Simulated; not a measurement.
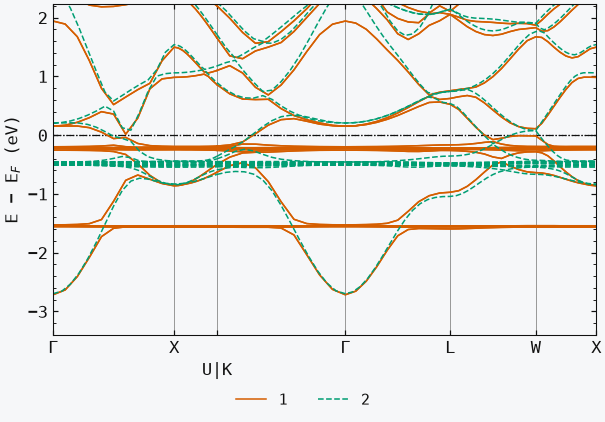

Band structures of Yb2I, space group Fm-3m (No. 225), 3 atoms in the cell, by two methods on the same cell. Each is counted from its own Fermi level.

Which curve is which? The methods: PBE, PBE+SOC.

1 is PBE+SOC; 2 is PBE. PBE+SOC gives a metal and PBE gives a metal. Spin-orbit coupling splits levels that are degenerate without it.

Settings. PBE+SOC: DFT PBE, spin-orbit coupling, plane waves, PAW, 10×10×10 k mesh, 420 eV cutoff, Gaussian smearing of 0.1 eV. PBE: DFT PBE, scalar-relativistic, plane waves, PAW, no spin polarisation, 10×10×10 k mesh, 420 eV cutoff, Gaussian smearing of 0.1 eV.

The structure is an invented one, so it need not be a known or stable phase.

Of two timed runs behind this (inputs of 3 atoms), the shorter took 28 s of wall time and the longer 1.8 min, on one thread of Intel Xeon 6975P-C (Granite Rapids). The hosts were shared with other jobs. The program was a development build.
